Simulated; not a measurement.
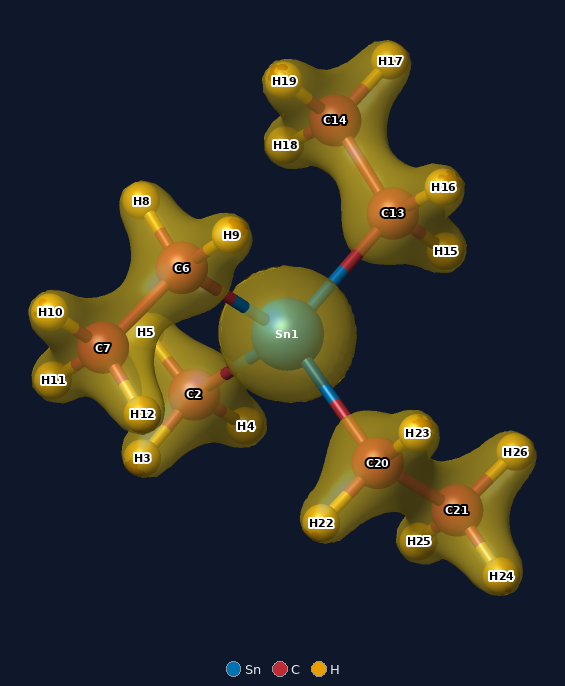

The picture shows: C7H18Sn. Isosurface of the electron density at 1 e/Å³ (yellow), seen at a tilt.

Geometry: r2SCAN-D4/def2-SVP; core potentials replace the inner electrons of Sn.

The calculation used RKS PBE0-D4/def2-TZVP.

Input file:

```
crystal:
  periodic: [false, false, false]
  atoms:
    - {symbol: Sn, position_ang: [0.001336, -0.008573, 0.021218]}
    - {symbol: C, position_ang: [-0.018005, -0.019546, 2.190369]}
    - {symbol: H, position_ang: [0.436702, -0.945061, 2.575366]}
    - {symbol: H, position_ang: [-1.050296, 0.043328, 2.567146]}
    - {symbol: H, position_ang: [0.549151, 0.836927, 2.585804]}
    - {symbol: C, position_ang: [2.070609, -0.052247, -0.657799]}
    - {symbol: C, position_ang: [2.838750, -1.276006, -0.162543]}
    - {symbol: H, position_ang: [2.553272, 0.879634, -0.315494]}
    - {symbol: H, position_ang: [2.062992, -0.010550, -1.760860]}
    - {symbol: H, position_ang: [3.886737, -1.276274, -0.510794]}
    - {symbol: H, position_ang: [2.866351, -1.324001, 0.939063]}
    - {symbol: H, position_ang: [2.383158, -2.216730, -0.514835]}
    - {symbol: C, position_ang: [-0.984704, 1.804061, -0.677102]}
    - {symbol: C, position_ang: [-0.294978, 3.082896, -0.206295]}
    - {symbol: H, position_ang: [-2.030284, 1.769299, -0.324785]}
    - {symbol: H, position_ang: [-1.027260, 1.761006, -1.779304]}
    - {symbol: H, position_ang: [-0.816221, 3.989554, -0.561035]}
    - {symbol: H, position_ang: [-0.254756, 3.145519, 0.894213]}
    - {symbol: H, position_ang: [0.744025, 3.146503, -0.570917]}
    - {symbol: C, position_ang: [-1.064288, -1.766412, -0.699906]}
    - {symbol: C, position_ang: [-2.541691, -1.774060, -0.312453]}
    - {symbol: H, position_ang: [-0.547967, -2.655733, -0.298618]}
    - {symbol: H, position_ang: [-0.943604, -1.806096, -1.796438]}
    - {symbol: H, position_ang: [-3.060929, -2.678059, -0.676814]}
    - {symbol: H, position_ang: [-2.679214, -1.743969, 0.781593]}
    - {symbol: H, position_ang: [-3.078885, -0.905409, -0.728791]}
basis:
  gaussian: {orbitals: def2-TZVP, initial_orbitals: start.molden}
hamiltonian: {xc: pbe0, dispersion: d4}
scf: {omitted_lower_state_checks: [starts]}
output: {orbitals: {seedname: orbitals}}
```

Command:

```sh
dft run in.yaml --threads 6 --pin off --events-out ev --progress --plain --max-ram 7833MiB
```

Question: What does this surface tell about the bonding?

Answer: At this value the surface falls into five separate pieces. It bridges the sampled C–C (1.53 Å) and C–H (1.10 Å) contacts, where the density stays above the isovalue. It is pinched off along the sampled C–Sn (2.17 Å) contacts. On the grid the lowest density along these lines, outside the cores, is 1.6 e/Å³ (C–C, 1.53 Å), 0.68 e/Å³ (C–Sn, 2.17 Å) and 1.8 e/Å³ (C–H, 1.10 Å).

Time and hardware: the PBE0-D4/def2-TZVP single point behind this (26 atoms in its input) took 14 s of wall time on 6 threads of AMD EPYC 7R43. The host was shared, and the program was a development build.
